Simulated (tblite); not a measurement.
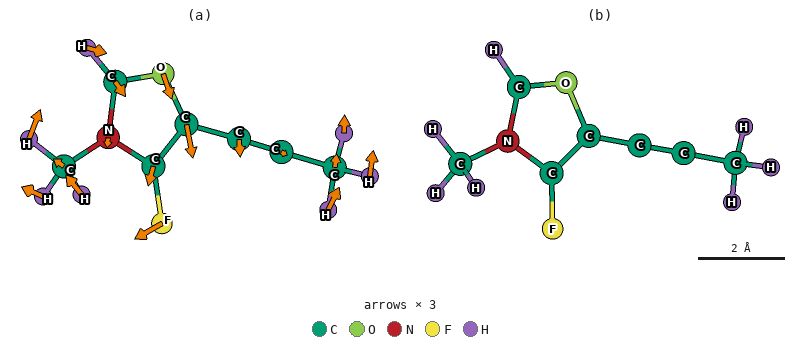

The structure of C7H7FNO (charge +1) before (left) and after (right) a relaxation, at one scale. The orange arrows give the displacements, 3 times their true length.

A ball-and-stick model, seen at a tilt.

Method: tblite 0.8.0, GFN2-xTB geometry optimisation, gas phase. 

> What changed between the two?

A C atom moves most after the best rigid fit: 0.27 Å. Largest moves by element: C 0.27 Å, F 0.27 Å, H 0.25 Å, O 0.22 Å, N 0.08 Å. Some distances before and after: C–C 1.482 → 1.424 Å, C–C 1.447 → 1.392 Å, C–O 1.312 → 1.360 Å, C–F 1.351 → 1.307 Å. Bond angles that change, for instance: C–C–C 121.0° → 131.6°, C–C–O 129.5° → 122.4°, N–C–H 115.9° → 109.7°. Over 51 geometry steps the energy falls by 42.0 kJ/mol.
